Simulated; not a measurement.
## Run report: Si4H10O2, molecular dynamics (part 1 of 4)

- system: Si4H10O2
- method: RKS PBE0/STO-3G

It belongs to a series of runs on one base structure; here: dynamics from the start. Figures and captions count atoms from 1; the log counts them from 0 in places.

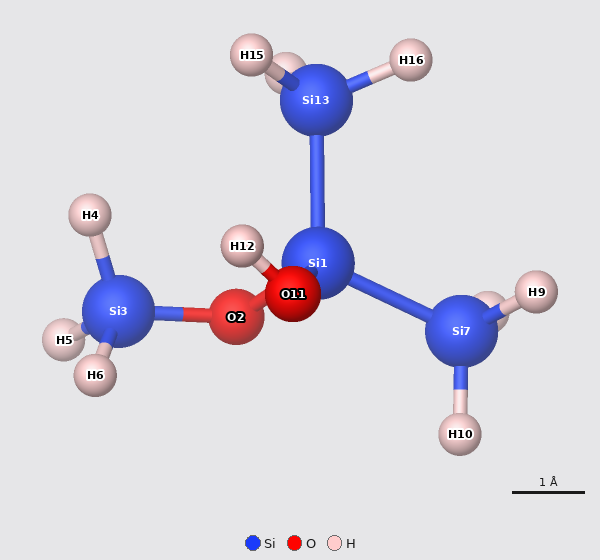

**Figure 1.** The input geometry (ball-and-stick view, seen at a tilt; atoms are numbered from 1 in the order of the input). Bond lengths as drawn: H–O 1.02 Å, H–Si 1.44 to 1.45 Å, O–Si 1.70 to 1.72 Å and Si–Si 2.26 to 2.28 Å.

**Input file**
```yaml
crystal:
  periodic: [false, false, false]
  atoms:
    - { symbol: Si, position_ang: [0.008344, -0.24736, 0.04175] }
    - { symbol: O, position_ang: [0.062069, -0.499495, 1.728116] }
    - { symbol: Si, position_ang: [-1.35002, -0.197722, 2.618942] }
    - { symbol: H, position_ang: [-2.522385, -0.790911, 2.002335] }
    - { symbol: H, position_ang: [-1.155473, -0.78649, 3.92292] }
    - { symbol: H, position_ang: [-1.614919, 1.217568, 2.780809] }
    - { symbol: Si, position_ang: [2.157691, -0.010285, -0.617292] }
    - { symbol: H, position_ang: [2.907978, -1.213267, -0.345596] }
    - { symbol: H, position_ang: [2.225219, 0.233464, -2.038548] }
    - { symbol: H, position_ang: [2.808333, 1.086672, 0.058123] }
    - { symbol: O, position_ang: [-0.76359, 1.259102, -0.280291] }
    - { symbol: H, position_ang: [-1.758447, 1.050704, -0.284789] }
    - { symbol: Si, position_ang: [-1.07814, -1.959635, -0.997986] }
    - { symbol: H, position_ang: [-0.966113, -3.193328, -0.255215] }
    - { symbol: H, position_ang: [-2.485701, -1.668932, -1.15259] }
    - { symbol: H, position_ang: [-0.537247, -2.189687, -2.317088] }
basis:
  gaussian: { orbitals: STO-3G }
hamiltonian:
  xc: pbe0
md:
  timestep: 0.5
  n_steps: 250
  ensemble: nvt_langevin
  temperature: 300.0
  initial_velocities: maxwell_boltzmann
  seed: 430043
  friction: 0.005
```

Run on 1 thread of Arm Neoverse V1, 24 GiB of memory available, shared host.

Command:
```bash
dft run input.yaml --threads 1 --pin off --max-ram 2048MiB --backend cpu --events-out ev --progress --plain --runs-dir out
```

**Log**
```
Engine: dft, aarch64-unknown-linux-gnu
Functional definition: PBE0
  parameter a = 0.25
  parameter kappa = 0.804
  parameter beta = 0.06672455060314922
  exchange = (1 - a)*pbe_x(kappa = kappa, mu = beta*pi^2/3) + a*exact_x
  correlation = pbe_c(beta = beta)
749 factors; integrals over basis functions are off by at most 1.4e-5 eV
mean field evaluation 1: about -35325.5431 eV, gradient 3.7e1 eV
mean field evaluation 2: about -35323.8094 eV, gradient 4.7e1 eV
mean field evaluation 4: about -35330.1958 eV, gradient 2.3e0 eV
mean field evaluation 8: about -35330.1855 eV, gradient 2.1e-2 eV
mean field -35330.18554508 eV, -1298.3603711217 hartree, gradient 2.3e-5 eV, S^2 0.000000; 0 other end points of the search recorded, 0 dependent functions left out
the calculation of the forces begins
reference -35330.18556669 eV, -1298.3603719159 hartree; 41, 41 occupied and 15, 15 virtual orbitals, 749 factors
md step     0: t =     0.00 fs  T =   281.2 K  F+E_penalty+E_count = -35330.18554508 eV  E_kin = 0.581670 eV  (22 SCF iters)
these checks for a lower state are left out or cut short: starts, cluster_reference, orbital_swaps, neighbouring_geometries, increment
749 factors; integrals over basis functions are off by at most 1.4e-5 eV
mean field evaluation 16: about -35330.2046 eV, gradient 1.4e-3 eV
mean field -35330.17715826 eV, -1298.3600629120 hartree, gradient 1.1e-5 eV, S^2 0.000000; 0 other end points of the search recorded, 0 dependent functions left out
the calculation of the forces begins
reference -35330.17717990 eV, -1298.3600637072 hartree; 41, 41 occupied and 15, 15 virtual orbitals, 749 factors
md step     1: t =     0.50 fs  T =   274.1 K  F+E_penalty+E_count = -35330.17715826 eV  E_kin = 0.566916 eV  (26 SCF iters)
[... from here on the SCF iterations and repeated set-up lines of each step are left out, up to the last step ...]
md step     2: t =     1.00 fs  T =   251.9 K  F+E_penalty+E_count = -35330.15521377 eV  E_kin = 0.520867 eV  (26 SCF iters)
md step     3: t =     1.50 fs  T =   235.8 K  F+E_penalty+E_count = -35330.12594182 eV  E_kin = 0.487717 eV  (26 SCF iters)
md step     4: t =     2.00 fs  T =   218.8 K  F+E_penalty+E_count = -35330.09531871 eV  E_kin = 0.452506 eV  (21 SCF iters)
md step     5: t =     2.50 fs  T =   211.8 K  F+E_penalty+E_count = -35330.06791525 eV  E_kin = 0.437938 eV  (21 SCF iters)
md step     6: t =     3.00 fs  T =   203.5 K  F+E_penalty+E_count = -35330.04713677 eV  E_kin = 0.420805 eV  (21 SCF iters)
md step     7: t =     3.50 fs  T =   194.7 K  F+E_penalty+E_count = -35330.03399201 eV  E_kin = 0.402571 eV  (21 SCF iters)
md step     8: t =     4.00 fs  T =   192.9 K  F+E_penalty+E_count = -35330.02913150 eV  E_kin = 0.399035 eV  (21 SCF iters)
md step     9: t =     4.50 fs  T =   193.7 K  F+E_penalty+E_count = -35330.03058466 eV  E_kin = 0.400507 eV  (21 SCF iters)
md step    10: t =     5.00 fs  T =   185.7 K  F+E_penalty+E_count = -35330.03361743 eV  E_kin = 0.384078 eV  (21 SCF iters)
md step    11: t =     5.50 fs  T =   180.6 K  F+E_penalty+E_count = -35330.03363332 eV  E_kin = 0.373502 eV  (21 SCF iters)
md step    12: t =     6.00 fs  T =   184.3 K  F+E_penalty+E_count = -35330.02689558 eV  E_kin = 0.381168 eV  (21 SCF iters)
md step    13: t =     6.50 fs  T =   175.4 K  F+E_penalty+E_count = -35330.01136143 eV  E_kin = 0.362760 eV  (21 SCF iters)
md step    14: t =     7.00 fs  T =   164.1 K  F+E_penalty+E_count = -35329.98725891 eV  E_kin = 0.339474 eV  (21 SCF iters)
md step    15: t =     7.50 fs  T =   149.0 K  F+E_penalty+E_count = -35329.95812793 eV  E_kin = 0.308082 eV  (21 SCF iters)
md step    16: t =     8.00 fs  T =   139.9 K  F+E_penalty+E_count = -35329.92838480 eV  E_kin = 0.289236 eV  (21 SCF iters)
md step    17: t =     8.50 fs  T =   132.9 K  F+E_penalty+E_count = -35329.90116102 eV  E_kin = 0.274784 eV  (20 SCF iters)
md step    18: t =     9.00 fs  T =   125.2 K  F+E_penalty+E_count = -35329.88064143 eV  E_kin = 0.258893 eV  (20 SCF iters)
md step    19: t =     9.50 fs  T =   128.3 K  F+E_penalty+E_count = -35329.87389538 eV  E_kin = 0.265420 eV  (20 SCF iters)
md step    20: t =    10.00 fs  T =   129.0 K  F+E_penalty+E_count = -35329.88261937 eV  E_kin = 0.266691 eV  (23 SCF iters)
md step    21: t =    10.50 fs  T =   146.0 K  F+E_penalty+E_count = -35329.90164053 eV  E_kin = 0.301869 eV  (20 SCF iters)
md step    22: t =    11.00 fs  T =   160.5 K  F+E_penalty+E_count = -35329.92490881 eV  E_kin = 0.331902 eV  (20 SCF iters)
md step    23: t =    11.50 fs  T =   171.3 K  F+E_penalty+E_count = -35329.94736701 eV  E_kin = 0.354286 eV  (20 SCF iters)
md step    24: t =    12.00 fs  T =   174.3 K  F+E_penalty+E_count = -35329.96414346 eV  E_kin = 0.360395 eV  (21 SCF iters)
md step    25: t =    12.50 fs  T =   178.1 K  F+E_penalty+E_count = -35329.97267596 eV  E_kin = 0.368349 eV  (21 SCF iters)
md step    26: t =    13.00 fs  T =   180.3 K  F+E_penalty+E_count = -35329.97257585 eV  E_kin = 0.372882 eV  (21 SCF iters)
md step    27: t =    13.50 fs  T =   182.7 K  F+E_penalty+E_count = -35329.96504838 eV  E_kin = 0.377846 eV  (21 SCF iters)
md step    28: t =    14.00 fs  T =   179.8 K  F+E_penalty+E_count = -35329.95230074 eV  E_kin = 0.371811 eV  (20 SCF iters)
md step    29: t =    14.50 fs  T =   172.8 K  F+E_penalty+E_count = -35329.93791105 eV  E_kin = 0.357481 eV  (20 SCF iters)
md step    30: t =    15.00 fs  T =   164.7 K  F+E_penalty+E_count = -35329.92662385 eV  E_kin = 0.340524 eV  (20 SCF iters)
md step    31: t =    15.50 fs  T =   164.6 K  F+E_penalty+E_count = -35329.92221229 eV  E_kin = 0.340522 eV  (20 SCF iters)
md step    32: t =    16.00 fs  T =   165.7 K  F+E_penalty+E_count = -35329.92670407 eV  E_kin = 0.342725 eV  (20 SCF iters)
md step    33: t =    16.50 fs  T =   166.8 K  F+E_penalty+E_count = -35329.94027737 eV  E_kin = 0.344943 eV  (20 SCF iters)
md step    34: t =    17.00 fs  T =   180.0 K  F+E_penalty+E_count = -35329.95922207 eV  E_kin = 0.372227 eV  (20 SCF iters)
md step    35: t =    17.50 fs  T =   192.4 K  F+E_penalty+E_count = -35329.97902448 eV  E_kin = 0.397855 eV  (20 SCF iters)
md step    36: t =    18.00 fs  T =   198.1 K  F+E_penalty+E_count = -35329.99534930 eV  E_kin = 0.409760 eV  (20 SCF iters)
md step    37: t =    18.50 fs  T =   204.8 K  F+E_penalty+E_count = -35330.00418096 eV  E_kin = 0.423481 eV  (20 SCF iters)
md step    38: t =    19.00 fs  T =   203.0 K  F+E_penalty+E_count = -35330.00324499 eV  E_kin = 0.419760 eV  (26 SCF iters)
md step    39: t =    19.50 fs  T =   190.6 K  F+E_penalty+E_count = -35329.99336177 eV  E_kin = 0.394163 eV  (20 SCF iters)
md step    40: t =    20.00 fs  T =   185.0 K  F+E_penalty+E_count = -35329.97809042 eV  E_kin = 0.382570 eV  (20 SCF iters)
md step    41: t =    20.50 fs  T =   166.9 K  F+E_penalty+E_count = -35329.96128998 eV  E_kin = 0.345238 eV  (20 SCF iters)
md step    42: t =    21.00 fs  T =   162.2 K  F+E_penalty+E_count = -35329.94706573 eV  E_kin = 0.335385 eV  (20 SCF iters)
md step    43: t =    21.50 fs  T =   159.3 K  F+E_penalty+E_count = -35329.93809936 eV  E_kin = 0.329378 eV  (23 SCF iters)
md step    44: t =    22.00 fs  T =   159.3 K  F+E_penalty+E_count = -35329.93726067 eV  E_kin = 0.329384 eV  (20 SCF iters)
md step    45: t =    22.50 fs  T =   162.7 K  F+E_penalty+E_count = -35329.94474810 eV  E_kin = 0.336552 eV  (20 SCF iters)
md step    46: t =    23.00 fs  T =   172.3 K  F+E_penalty+E_count = -35329.95817966 eV  E_kin = 0.356282 eV  (20 SCF iters)
md step    47: t =    23.50 fs  T =   175.5 K  F+E_penalty+E_count = -35329.97326456 eV  E_kin = 0.363033 eV  (20 SCF iters)
md step    48: t =    24.00 fs  T =   175.5 K  F+E_penalty+E_count = -35329.98458776 eV  E_kin = 0.362989 eV  (20 SCF iters)
md step    49: t =    24.50 fs  T =   181.2 K  F+E_penalty+E_count = -35329.98898035 eV  E_kin = 0.374784 eV  (20 SCF iters)
md step    50: t =    25.00 fs  T =   171.3 K  F+E_penalty+E_count = -35329.98552330 eV  E_kin = 0.354302 eV  (20 SCF iters)
md step    51: t =    25.50 fs  T =   170.6 K  F+E_penalty+E_count = -35329.97513319 eV  E_kin = 0.352909 eV  (20 SCF iters)
md step    52: t =    26.00 fs  T =   170.4 K  F+E_penalty+E_count = -35329.95988598 eV  E_kin = 0.352401 eV  (20 SCF iters)
md step    53: t =    26.50 fs  T =   163.1 K  F+E_penalty+E_count = -35329.94299306 eV  E_kin = 0.337222 eV  (20 SCF iters)
md step    54: t =    27.00 fs  T =   158.8 K  F+E_penalty+E_count = -35329.92888210 eV  E_kin = 0.328430 eV  (20 SCF iters)
md step    55: t =    27.50 fs  T =   154.1 K  F+E_penalty+E_count = -35329.92011622 eV  E_kin = 0.318739 eV  (20 SCF iters)
md step    56: t =    28.00 fs  T =   153.4 K  F+E_penalty+E_count = -35329.91700654 eV  E_kin = 0.317171 eV  (20 SCF iters)
md step    57: t =    28.50 fs  T =   150.2 K  F+E_penalty+E_count = -35329.92014250 eV  E_kin = 0.310578 eV  (20 SCF iters)
md step    58: t =    29.00 fs  T =   158.5 K  F+E_penalty+E_count = -35329.92801659 eV  E_kin = 0.327893 eV  (20 SCF iters)
md step    59: t =    29.50 fs  T =   162.4 K  F+E_penalty+E_count = -35329.93700558 eV  E_kin = 0.335848 eV  (20 SCF iters)
md step    60: t =    30.00 fs  T =   162.0 K  F+E_penalty+E_count = -35329.94267588 eV  E_kin = 0.335032 eV  (20 SCF iters)
md step    61: t =    30.50 fs  T =   159.3 K  F+E_penalty+E_count = -35329.94365076 eV  E_kin = 0.329515 eV  (20 SCF iters)
md step    62: t =    31.00 fs  T =   153.4 K  F+E_penalty+E_count = -35329.93958958 eV  E_kin = 0.317351 eV  (21 SCF iters)
md step    63: t =    31.50 fs  T =   147.3 K  F+E_penalty+E_count = -35329.93020161 eV  E_kin = 0.304666 eV  (20 SCF iters)
md step    64: t =    32.00 fs  T =   134.2 K  F+E_penalty+E_count = -35329.91611981 eV  E_kin = 0.277487 eV  (20 SCF iters)
md step    65: t =    32.50 fs  T =   124.6 K  F+E_penalty+E_count = -35329.89729514 eV  E_kin = 0.257744 eV  (20 SCF iters)
md step    66: t =    33.00 fs  T =   113.6 K  F+E_penalty+E_count = -35329.87534542 eV  E_kin = 0.235033 eV  (23 SCF iters)
md step    67: t =    33.50 fs  T =   101.8 K  F+E_penalty+E_count = -35329.85525376 eV  E_kin = 0.210535 eV  (20 SCF iters)
md step    68: t =    34.00 fs  T =    99.5 K  F+E_penalty+E_count = -35329.84048830 eV  E_kin = 0.205727 eV  (20 SCF iters)
md step    69: t =    34.50 fs  T =   101.6 K  F+E_penalty+E_count = -35329.83128156 eV  E_kin = 0.210061 eV  (20 SCF iters)
md step    70: t =    35.00 fs  T =   104.7 K  F+E_penalty+E_count = -35329.82926206 eV  E_kin = 0.216597 eV  (20 SCF iters)
md step    71: t =    35.50 fs  T =   106.1 K  F+E_penalty+E_count = -35329.83382315 eV  E_kin = 0.219361 eV  (20 SCF iters)
md step    72: t =    36.00 fs  T =   116.2 K  F+E_penalty+E_count = -35329.84232133 eV  E_kin = 0.240366 eV  (21 SCF iters)
md step    73: t =    36.50 fs  T =   117.8 K  F+E_penalty+E_count = -35329.85155872 eV  E_kin = 0.243648 eV  (21 SCF iters)
md step    74: t =    37.00 fs  T =   121.3 K  F+E_penalty+E_count = -35329.85918934 eV  E_kin = 0.250781 eV  (21 SCF iters)
md step    75: t =    37.50 fs  T =   122.2 K  F+E_penalty+E_count = -35329.86361029 eV  E_kin = 0.252792 eV  (21 SCF iters)
md step    76: t =    38.00 fs  T =   122.2 K  F+E_penalty+E_count = -35329.86358872 eV  E_kin = 0.252685 eV  (20 SCF iters)
md step    77: t =    38.50 fs  T =   122.5 K  F+E_penalty+E_count = -35329.86082145 eV  E_kin = 0.253436 eV  (20 SCF iters)
md step    78: t =    39.00 fs  T =   127.7 K  F+E_penalty+E_count = -35329.85790195 eV  E_kin = 0.264066 eV  (20 SCF iters)
md step    79: t =    39.50 fs  T =   120.9 K  F+E_penalty+E_count = -35329.85769561 eV  E_kin = 0.249982 eV  (20 SCF iters)
md step    80: t =    40.00 fs  T =   125.3 K  F+E_penalty+E_count = -35329.86257997 eV  E_kin = 0.259052 eV  (20 SCF iters)
md step    81: t =    40.50 fs  T =   130.1 K  F+E_penalty+E_count = -35329.87233679 eV  E_kin = 0.269066 eV  (21 SCF iters)
md step    82: t =    41.00 fs  T =   138.4 K  F+E_penalty+E_count = -35329.88532566 eV  E_kin = 0.286201 eV  (21 SCF iters)
md step    83: t =    41.50 fs  T =   148.9 K  F+E_penalty+E_count = -35329.89934866 eV  E_kin = 0.307927 eV  (21 SCF iters)
md step    84: t =    42.00 fs  T =   155.0 K  F+E_penalty+E_count = -35329.91367498 eV  E_kin = 0.320655 eV  (21 SCF iters)
md step    85: t =    42.50 fs  T =   173.1 K  F+E_penalty+E_count = -35329.92819557 eV  E_kin = 0.358040 eV  (20 SCF iters)
md step    86: t =    43.00 fs  T =   177.2 K  F+E_penalty+E_count = -35329.94124849 eV  E_kin = 0.366416 eV  (20 SCF iters)
md step    87: t =    43.50 fs  T =   179.3 K  F+E_penalty+E_count = -35329.95206245 eV  E_kin = 0.370871 eV  (20 SCF iters)
md step    88: t =    44.00 fs  T =   174.9 K  F+E_penalty+E_count = -35329.96131698 eV  E_kin = 0.361650 eV  (20 SCF iters)
md step    89: t =    44.50 fs  T =   186.2 K  F+E_penalty+E_count = -35329.96823547 eV  E_kin = 0.385031 eV  (23 SCF iters)
md step    90: t =    45.00 fs  T =   188.2 K  F+E_penalty+E_count = -35329.97206046 eV  E_kin = 0.389212 eV  (20 SCF iters)
md step    91: t =    45.50 fs  T =   184.8 K  F+E_penalty+E_count = -35329.97112329 eV  E_kin = 0.382243 eV  (26 SCF iters)
md step    92: t =    46.00 fs  T =   174.3 K  F+E_penalty+E_count = -35329.96621625 eV  E_kin = 0.360423 eV  (20 SCF iters)
md step    93: t =    46.50 fs  T =   174.1 K  F+E_penalty+E_count = -35329.95970389 eV  E_kin = 0.359992 eV  (20 SCF iters)
md step    94: t =    47.00 fs  T =   170.9 K  F+E_penalty+E_count = -35329.95222544 eV  E_kin = 0.353458 eV  (20 SCF iters)
md step    95: t =    47.50 fs  T =   171.3 K  F+E_penalty+E_count = -35329.94513483 eV  E_kin = 0.354206 eV  (20 SCF iters)
md step    96: t =    48.00 fs  T =   174.8 K  F+E_penalty+E_count = -35329.93978062 eV  E_kin = 0.361494 eV  (20 SCF iters)
md step    97: t =    48.50 fs  T =   172.7 K  F+E_penalty+E_count = -35329.93550309 eV  E_kin = 0.357271 eV  (20 SCF iters)
md step    98: t =    49.00 fs  T =   170.3 K  F+E_penalty+E_count = -35329.93072306 eV  E_kin = 0.352118 eV  (20 SCF iters)
md step    99: t =    49.50 fs  T =   156.1 K  F+E_penalty+E_count = -35329.92444589 eV  E_kin = 0.322787 eV  (20 SCF iters)
md step   100: t =    50.00 fs  T =   152.4 K  F+E_penalty+E_count = -35329.91532841 eV  E_kin = 0.315165 eV  (20 SCF iters)
md step   101: t =    50.50 fs  T =   147.3 K  F+E_penalty+E_count = -35329.90289572 eV  E_kin = 0.304709 eV  (20 SCF iters)
md step   102: t =    51.00 fs  T =   143.1 K  F+E_penalty+E_count = -35329.88779195 eV  E_kin = 0.296002 eV  (20 SCF iters)
md step   103: t =    51.50 fs  T =   140.8 K  F+E_penalty+E_count = -35329.87190291 eV  E_kin = 0.291163 eV  (20 SCF iters)
md step   104: t =    52.00 fs  T =   131.6 K  F+E_penalty+E_count = -35329.85753208 eV  E_kin = 0.272208 eV  (20 SCF iters)
md step   105: t =    52.50 fs  T =   123.2 K  F+E_penalty+E_count = -35329.84676011 eV  E_kin = 0.254842 eV  (20 SCF iters)
md step   106: t =    53.00 fs  T =   115.4 K  F+E_penalty+E_count = -35329.84137016 eV  E_kin = 0.238630 eV  (20 SCF iters)
md step   107: t =    53.50 fs  T =   115.0 K  F+E_penalty+E_count = -35329.84180338 eV  E_kin = 0.237801 eV  (20 SCF iters)
md step   108: t =    54.00 fs  T =   122.1 K  F+E_penalty+E_count = -35329.84750936 eV  E_kin = 0.252481 eV  (21 SCF iters)
md step   109: t =    54.50 fs  T =   130.3 K  F+E_penalty+E_count = -35329.85667318 eV  E_kin = 0.269506 eV  (21 SCF iters)
md step   110: t =    55.00 fs  T =   131.2 K  F+E_penalty+E_count = -35329.86659268 eV  E_kin = 0.271292 eV  (21 SCF iters)
md step   111: t =    55.50 fs  T =   140.7 K  F+E_penalty+E_count = -35329.87686564 eV  E_kin = 0.291010 eV  (21 SCF iters)
md step   112: t =    56.00 fs  T =   148.0 K  F+E_penalty+E_count = -35329.88696192 eV  E_kin = 0.306063 eV  (23 SCF iters)
md step   113: t =    56.50 fs  T =   153.0 K  F+E_penalty+E_count = -35329.89720803 eV  E_kin = 0.316408 eV  (21 SCF iters)
md step   114: t =    57.00 fs  T =   161.1 K  F+E_penalty+E_count = -35329.90772313 eV  E_kin = 0.333161 eV  (21 SCF iters)
md step   115: t =    57.50 fs  T =   161.7 K  F+E_penalty+E_count = -35329.91776368 eV  E_kin = 0.334337 eV  (21 SCF iters)
md step   116: t =    58.00 fs  T =   166.0 K  F+E_penalty+E_count = -35329.92541385 eV  E_kin = 0.343304 eV  (21 SCF iters)
md step   117: t =    58.50 fs  T =   167.9 K  F+E_penalty+E_count = -35329.92914797 eV  E_kin = 0.347205 eV  (21 SCF iters)
md step   118: t =    59.00 fs  T =   167.1 K  F+E_penalty+E_count = -35329.92884985 eV  E_kin = 0.345640 eV  (21 SCF iters)
md step   119: t =    59.50 fs  T =   167.1 K  F+E_penalty+E_count = -35329.92474579 eV  E_kin = 0.345578 eV  (21 SCF iters)
md step   120: t =    60.00 fs  T =   169.1 K  F+E_penalty+E_count = -35329.91763943 eV  E_kin = 0.349712 eV  (21 SCF iters)
md step   121: t =    60.50 fs  T =   161.4 K  F+E_penalty+E_count = -35329.91135251 eV  E_kin = 0.333795 eV  (20 SCF iters)
md step   122: t =    61.00 fs  T =   164.3 K  F+E_penalty+E_count = -35329.90823898 eV  E_kin = 0.339823 eV  (20 SCF iters)
md step   123: t =    61.50 fs  T =   173.8 K  F+E_penalty+E_count = -35329.90705144 eV  E_kin = 0.359484 eV  (20 SCF iters)
md step   124: t =    62.00 fs  T =   173.6 K  F+E_penalty+E_count = -35329.90512157 eV  E_kin = 0.359005 eV  (20 SCF iters)
md step   125: t =    62.50 fs  T =   166.5 K  F+E_penalty+E_count = -35329.89978449 eV  E_kin = 0.344293 eV  (25 SCF iters)
md step   126: t =    63.00 fs  T =   164.3 K  F+E_penalty+E_count = -35329.88937661 eV  E_kin = 0.339699 eV  (25 SCF iters)
md step   127: t =    63.50 fs  T =   148.6 K  F+E_penalty+E_count = -35329.87331767 eV  E_kin = 0.307329 eV  (25 SCF iters)
md step   128: t =    64.00 fs  T =   137.1 K  F+E_penalty+E_count = -35329.85489827 eV  E_kin = 0.283463 eV  (20 SCF iters)
md step   129: t =    64.50 fs  T =   131.4 K  F+E_penalty+E_count = -35329.83680122 eV  E_kin = 0.271662 eV  (20 SCF iters)
```

Time and hardware: the PBE0/STO-3G dynamics run behind this (16 atoms in its input) took 21 min (wall time) on one thread of Arm Neoverse V1. The machine was shared, and the program was a development build.
